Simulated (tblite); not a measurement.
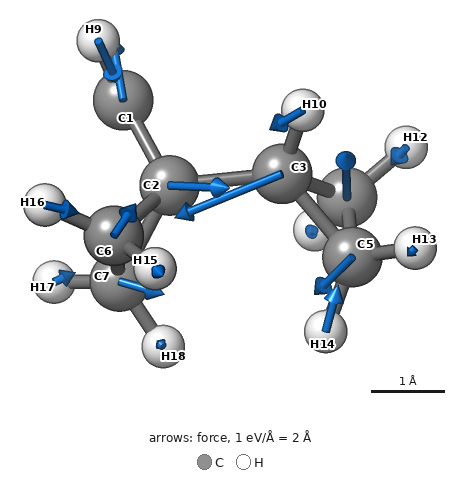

Starting geometry of C7H11 (multiplicity 2) with the computed forces as blue arrows. Style: ball-and-stick. Shown at a tilt.

Level of theory: GFN2-xTB geometry optimisation, gas phase in tblite 0.8.0. 

Question: Is this structure relaxed? If not, where do the atoms go?

Answer: It isn't relaxed: the largest force vector, on C atoms, is 0.84 eV/Å. The final displacements have little in common with the starting forces (cosine between the two patterns 0.27). The energy falls by 34.3 kJ/mol in 117 geometry steps. The largest move after the best rigid fit is that of an H atom, 1.37 Å. Largest moves by element: H 1.37 Å, C 0.19 Å. Among the contacts that change: C–C 1.559 → 1.502 Å, C–C 1.460 → 1.437 Å, C–C 1.509 → 1.529 Å, C–H 1.089 → 1.072 Å. Bond angles that change, for instance: C–C–C 123.6° → 119.5°, C–C–H 116.5° → 118.8°, C–C–C 119.9° → 117.6°. Among other motions, torsion angles change about C–C by about 85°.

Run time: the GFN2-xTB geometry optimisation behind this (18 atoms in its input) took 0.66 s of wall time on one thread of Arm Neoverse V1, with a peak memory of 0.18 GiB. The host was shared with other jobs.
